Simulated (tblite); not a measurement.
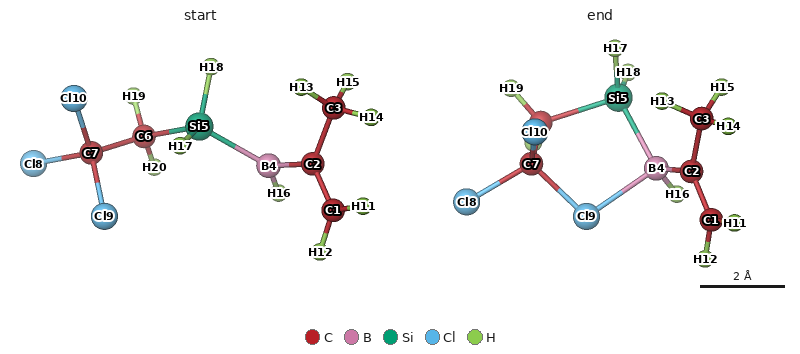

The structure of C5H10BCl3Si before (left) and after (right) a relaxation, at one scale.

Style: ball-and-stick. Shown at a tilt.

Computed with tblite 0.8.0, GFN2-xTB geometry optimisation, gas phase. 

Q: Describe what moved and what it gained.

A: The atom that moves furthest after the best rigid fit is H17 (2.84 Å). Largest moves by element: H 2.84 Å, Cl 2.02 Å, Si 1.27 Å, C 1.11 Å, B 0.31 Å. Some distances before and after: B4–Cl9 4.166 → 2.055 Å, Si5–Cl10 3.130 → 3.341 Å, Si5–C6 1.846 → 1.945 Å, Si5–Cl9 3.142 → 3.067 Å. New bonds form: B4–Cl9 (4.17 → 2.06 Å). Among the angles between lasting bonds that change: B4–Si5–H17 106.2° → 123.0°, B4–Si5–C6 115.1° → 101.0°, B4–Si5–H18 108.9° → 120.9°. Among other motions, torsion angles change about Si5–C6 by about 90°. After 236 geometry steps the energy has fallen by 0.726 eV. Cost: 6 s on 1 thread of Arm Neoverse N1 (shared host).
